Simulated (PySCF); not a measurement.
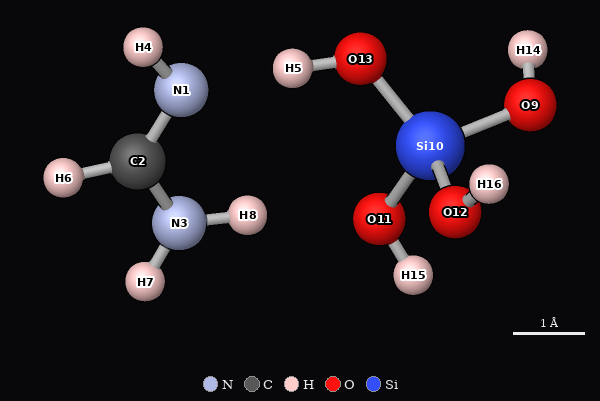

The input geometry (ball-and-stick view, seen at a tilt; atoms are numbered from 1 in the order of the input).

**NMR shielding calculation of CH8N2O4Si**

- system: CH8N2O4Si
- method: GIAO PBE0/pcSseg-1 NMR shielding, non-relativistic, gas phase (PySCF 2.14.0)

The geometry comes from this level: GFN2-xTB, proton held. Figures and captions count atoms from 1; the log counts them from 0 in places.

**Input file**
```
{"job": {"kind": "nmr", "xc": "PBE0", "basis": "pcSseg-1", "pop": false, "iso": false}, "charge": 0, "multiplicity": 1, "parts": [{"atoms": "0-7", "charge": 1, "multiplicity": 1}, {"atoms": "8-15", "charge": -1, "multiplicity": 1}]}
N      0.922020    -0.188890    -0.466420
C     -0.238860    -0.069760     0.040130
N     -1.346970    -0.322270    -0.665180
H      1.692530     0.044350     0.145580
H      1.161520    -0.686890    -2.013390
H     -0.430310     0.261780     1.070100
H     -2.248840    -0.291310    -0.228080
H     -1.269670    -0.663110    -1.602110
O      0.542190    -2.171870    -5.196160
Si     0.222420    -2.039460    -3.602660
O     -1.302340    -1.496420    -3.314560
O      0.211910    -3.552740    -2.995300
O      1.258050    -1.007410    -2.953880
H      0.874320    -1.395430    -5.636020
H     -2.016060    -2.044930    -3.627930
H      0.997130    -4.078510    -3.108430
```

The first line tells a small driver script what to run in PySCF; the rest is the geometry in Å.

Launch command:
```bash
OMP_NUM_THREADS=1 python <driver script> task.json out
```

**Output**
```
coarse grid: 14144 points
cycle   1  E = -741.9731716901  dE =  1.291e+00  |g| = 1.327e+00  |ddm| = 3.593e+00
cycle   2  E = -741.7259942052  dE =  2.472e-01  |g| = 1.777e+00  |ddm| = 1.804e+00
cycle   3  E = -742.2766455829  dE = -5.507e-01  |g| = 1.367e-01  |ddm| = 1.127e+00
cycle   4  E = -742.2794015862  dE = -2.756e-03  |g| = 7.884e-02  |ddm| = 1.410e-01
cycle   5  E = -742.2806703384  dE = -1.269e-03  |g| = 1.481e-02  |ddm| = 5.832e-02
cycle   6  E = -742.2807117268  dE = -4.139e-05  |g| = 4.978e-03  |ddm| = 1.286e-02
cycle   7  E = -742.2807158280  dE = -4.101e-06  |g| = 1.450e-03  |ddm| = 3.445e-03
final grid: 132928 points
cycle   8  E = -742.3592505547  dE = -3.803e-05  |g| = 1.124e-02  |ddm| = 2.024e-02
cycle   9  E = -742.3592321357  dE =  1.842e-05  |g| = 1.526e-02  |ddm| = 1.471e-02
cycle  10  E = -742.3592725031  dE = -4.037e-05  |g| = 1.167e-03  |ddm| = 8.636e-03
cycle  11  E = -742.3592727504  dE = -2.473e-07  |g| = 3.933e-04  |ddm| = 9.174e-04
cycle  12  E = -742.3592727774  dE = -2.699e-08  |g| = 1.535e-04  |ddm| = 3.381e-04
cycle  13  E = -742.3592727823  dE = -4.938e-09  |g| = 3.174e-05  |ddm| = 1.237e-04
cycle  14  E = -742.3592727825  dE = -1.594e-10  |g| = 1.311e-05  |ddm| = 2.670e-05
```

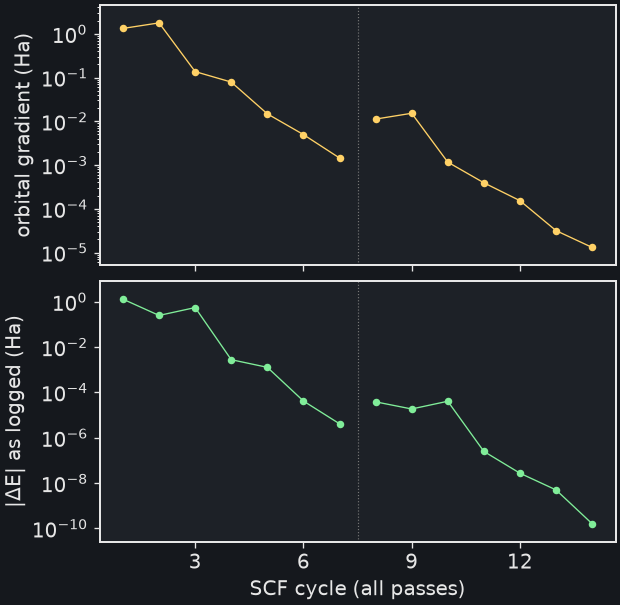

Convergence of the self-consistent field: orbital gradient and size of the energy change against the SCF cycle. The dotted line marks the change from a coarse to the final integration grid. The first 7 cycles use a coarse grid, the final grid takes over at cycle 8, and the field converges after 14 cycles in all.

```
converged SCF energy = -742.3592727825

GIAO shielding tensors (ppm)
atom      isotropic    diamagn.    paramagn.     s11        s22        s33       span
  0 N       57.465     325.939    -268.475   -134.010     91.879    214.525    348.535
  1 C       30.224     251.801    -221.577    -71.302     35.611    126.363    197.664
  2 N      160.589     324.823    -164.234     77.691    177.476    226.600    148.909
  3 H       25.288      34.610      -9.322     24.209     25.278     26.378      2.169
  4 H       20.299      30.927     -10.628      4.158     11.060     45.679     41.521
  5 H       24.162      31.813      -7.651     20.962     24.293     27.232      6.270
  6 H       27.844      33.281      -5.437     23.019     26.143     34.370     11.351
  7 H       24.157      34.998     -10.841     13.992     19.209     39.270     25.278
  8 O      290.071     382.029     -91.958    263.159    275.063    331.992     68.833
  9 Si     422.136     880.515    -458.379    401.385    419.402    445.621     44.236
 10 O      285.676     394.074    -108.398    259.635    275.516    321.878     62.244
 11 O      288.752     387.094     -98.342    264.315    273.736    328.205     63.890
 12 O      263.397     398.854    -135.457    226.555    246.605    317.031     90.476
 13 H       29.887      30.073      -0.187     21.613     24.480     43.567     21.954
 14 H       30.032      29.323       0.709     21.863     24.533     43.700     21.837
 15 H       30.064      28.449       1.615     22.186     23.804     44.202     22.015
```

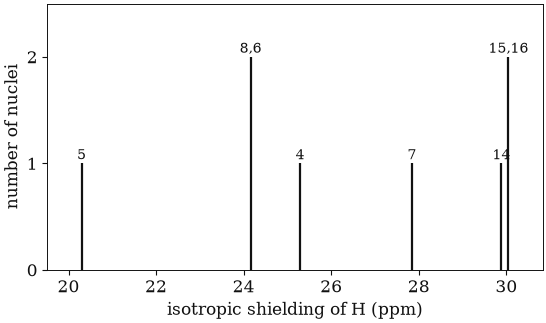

Isotropic shieldings of the hydrogen nuclei in this fixed geometry, labelled by atom number; shielding grows to the right, so chemical shift grows to the left. The least shielded is H5 (20.3 ppm), the most shielded H16 (30.1 ppm).

**Summary**

```json
{"quantity": "outcome", "value": "converged"}
{"quantity": "total energy", "value": "−742.359273 hartree"}
{"quantity": "HOMO", "value": "−7.17 eV"}
{"quantity": "LUMO", "value": "0.74 eV"}
{"quantity": "dipole moment", "value": "3.46 D"}
{"quantity": "isotropic shielding, N", "value": "57.5 to 160.6 ppm"}
{"quantity": "isotropic shielding, C", "value": "30.2 ppm"}
{"quantity": "isotropic shielding, H", "value": "20.3 to 30.1 ppm"}
{"quantity": "isotropic shielding, O", "value": "263.4 to 290.1 ppm"}
{"quantity": "isotropic shielding, Si", "value": "422.1 ppm"}
{"quantity": "hardware", "value": "1 CPU thread, shared host"}
{"quantity": "wall time", "value": "46 s"}
{"quantity": "peak memory", "value": "0.86 GiB"}
```

Hardware: one thread of Intel Xeon Platinum 8259CL. The machine was shared with other jobs.
